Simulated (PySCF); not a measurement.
# Run report: C$_{3}$H$_{7}$FSi, geometry relaxation

The run: geometry relaxation of C$_{3}$H$_{7}$FSi. Method and program: PBE0-D3(BJ)/def2-SVP geometry optimisation, gas phase (PySCF 2.14.0).

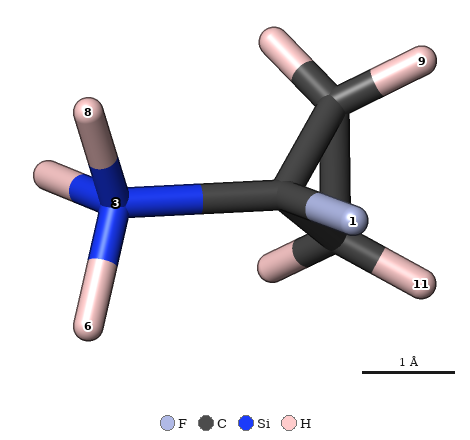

Fig. 1: The input geometry (stick view, seen at a tilt; atoms are numbered from 1 in the order of the input). Bond lengths as drawn: C–C 1.47 to 1.51 Å, C–F 1.37 Å, C–H 1.07 to 1.10 Å, C–Si 1.88 Å and H–Si 1.46 to 1.49 Å.

The input:
```
{"job": {"xc": "PBE0", "basis": "def2-SVP", "d3": "d3bj", "grid": 1, "shake": 0.01, "kind": "geom"}, "charge": 0, "multiplicity": 1}
F      0.210940     1.142020    -1.442550
C      0.023910     0.314290    -0.366520
Si     1.671510    -0.205260     0.375410
C     -1.165710     0.588980     0.448740
C     -1.158050    -0.601230    -0.478170
H      2.451550    -0.898350    -0.648890
H      1.384450    -1.091990     1.505410
H      2.399260     1.006930     0.832420
H     -1.815010     1.432350     0.184150
H     -1.148560     0.419590     1.527470
H     -1.749340    -0.552790    -1.365080
H     -1.065260    -1.582790    -0.037280
```

The first line tells a small driver script what to run in PySCF; the rest is the geometry in Å.

Launch command:
```bash
OMP_NUM_THREADS=1 python <driver script> task.json out
```

Output:
```
step   0  E = -507.20830792  max force = 0.020641
step   1  E = -507.21088329  max force = 0.003385
step   2  E = -507.21093724  max force = 0.000630
step   3  E = -507.21094092  max force = 0.000271
optimisation converged
```

Trajectory as extended XYZ (Å, eV, eV/Å), 4 frames, from step=0 to step=3:
```
12
Properties=species:S:1:pos:R:3:forces:R:3 step=0 energy=-13801.84106
F     0.2109    1.1420   -1.4425    0.0286   0.2526  -0.2130
C     0.0239    0.3143   -0.3665    0.3921  -0.0945  -0.4892
Si    1.6715   -0.2053    0.3754   -0.2911   0.4824  -0.1261
C    -1.1657    0.5890    0.4487   -1.0614   0.0546   0.4293
C    -1.1581   -0.6012   -0.4782    0.5998   0.3311   1.0420
H     2.4516   -0.8983   -0.6489    0.3640  -0.3025  -0.3490
H     1.3844   -1.0920    1.5054   -0.0431  -0.3534   0.4541
H     2.3993    1.0069    0.8324    0.0911   0.0698   0.0726
H    -1.8150    1.4324    0.1842    0.2265  -0.0199  -0.2036
H    -1.1486    0.4196    1.5275    0.1541  -0.0750   0.0926
H    -1.7493   -0.5528   -1.3651   -0.4278   0.1512  -0.8595
H    -1.0653   -1.5828   -0.0373   -0.0327  -0.4962   0.1499
12
Properties=species:S:1:pos:R:3:forces:R:3 step=1 energy=-13801.91114
F    -0.0515    1.0694   -1.4948   -0.0189  -0.0579   0.0327
C    -0.1945    0.2440   -0.4024   -0.0591   0.0522   0.0296
Si    1.4638   -0.2787    0.3182    0.0645  -0.0145   0.0549
C    -1.3954    0.5304    0.4527    0.1380  -0.0839  -0.0980
C    -1.3789   -0.6721   -0.4438   -0.1285   0.0301  -0.1741
H     2.2784   -1.0019   -0.7030   -0.0250   0.0115  -0.0094
H     1.2024   -1.1907    1.4760   -0.0267   0.0234  -0.0280
H     2.2220    0.9153    0.7960   -0.0045   0.0037  -0.0129
H    -1.9950    1.3826    0.1316   -0.0549   0.0737  -0.0224
H    -1.3228    0.3983    1.5332    0.0046  -0.0083   0.0998
H    -1.9816   -0.6196   -1.3603    0.1068  -0.0172   0.1338
H    -1.2955   -1.6701   -0.0046    0.0038  -0.0126  -0.0060
12
Properties=species:S:1:pos:R:3:forces:R:3 step=2 energy=-13801.91261
F    -0.0532    1.0652   -1.4950   -0.0073  -0.0037  -0.0002
C    -0.1945    0.2435   -0.4013   -0.0159   0.0174   0.0182
Si    1.4645   -0.2763    0.3201    0.0233  -0.0056   0.0158
C    -1.3932    0.5281    0.4536    0.0324  -0.0019  -0.0240
C    -1.3783   -0.6728   -0.4457   -0.0217  -0.0104  -0.0079
H     2.2723   -1.0014   -0.7041   -0.0040   0.0022  -0.0042
H     1.1947   -1.1842    1.4769   -0.0085   0.0043  -0.0006
H     2.2233    0.9190    0.7932   -0.0012   0.0014  -0.0073
H    -1.9947    1.3831    0.1336   -0.0034  -0.0043   0.0113
H    -1.3198    0.3946    1.5369   -0.0050   0.0008  -0.0053
H    -1.9755   -0.6196   -1.3602    0.0123   0.0019   0.0048
H    -1.2943   -1.6724   -0.0095   -0.0010  -0.0020  -0.0006
12
Properties=species:S:1:pos:R:3:forces:R:3 step=3 energy=-13801.91271
F    -0.0546    1.0648   -1.4949   -0.0030   0.0044  -0.0026
C    -0.1945    0.2437   -0.4007    0.0012   0.0045   0.0105
Si    1.4654   -0.2747    0.3210    0.0017  -0.0028   0.0003
C    -1.3927    0.5267    0.4538    0.0060   0.0039  -0.0139
C    -1.3779   -0.6737   -0.4462    0.0007  -0.0131   0.0114
H     2.2709   -1.0014   -0.7039    0.0003  -0.0004   0.0003
H     1.1930   -1.1801    1.4790   -0.0009   0.0021   0.0021
H     2.2243    0.9218    0.7903    0.0008   0.0012  -0.0036
H    -1.9956    1.3814    0.1355   -0.0026  -0.0030   0.0076
H    -1.3199    0.3921    1.5370   -0.0018  -0.0009  -0.0032
H    -1.9732   -0.6199   -1.3612   -0.0011   0.0038  -0.0090
H    -1.2937   -1.6737   -0.0110   -0.0011   0.0004   0.0001
```

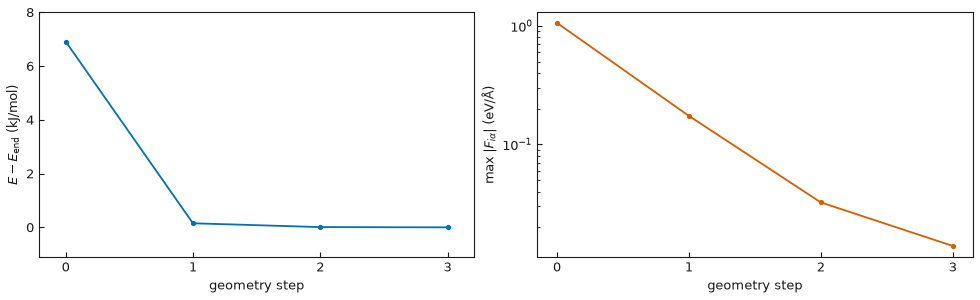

Fig. 2: Progress of the relaxation, step by step (steps are counted from 0).

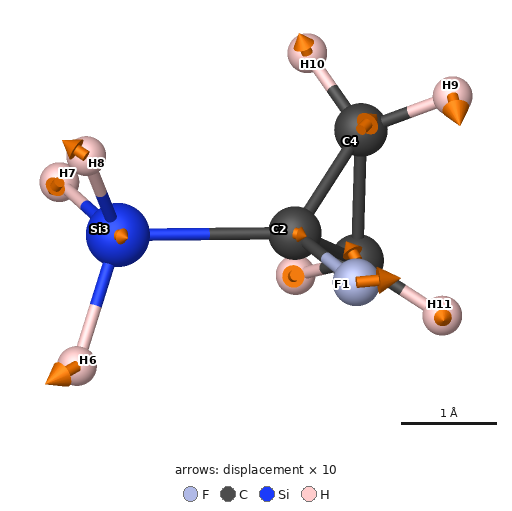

Fig. 3: The starting structure with the displacements as orange arrows, magnified 10 times (ball-and-stick view, seen at a tilt). The two geometries are laid on each other by the best rigid fit. The energy falls by 6.91 kJ/mol in 3 geometry steps. The largest force component goes from 1.1 to 0.014 eV/Å. The largest move after the best rigid fit is that of F1, 0.048 Å. By element the largest moves are F 0.048 Å, H 0.045 Å, C 0.034 Å, Si 0.015 Å. Among the contacts that change: C2–C4 1.468 → 1.499 Å, Si3–H6 1.462 → 1.492 Å, C5–H11 1.067 → 1.093 Å, C5–H12 1.080 → 1.094 Å. Among the angles that change: C2–C4–H9 119.3° → 115.0°, H9–C4–H10 111.5° → 114.9°, C2–C5–H11 118.1° → 115.2°. (Atoms are counted from 1 in the order of the input.)

Key numbers:

- outcome: converged
- total energy: −507.210941 hartree
- dipole moment: 1.47 D
- point group: Cs
- hardware: 1 CPU thread, shared host
- wall time: 15 s
- peak memory: 0.45 GiB

Hardware: one thread of Arm Neoverse V1. The machine was shared with other jobs.
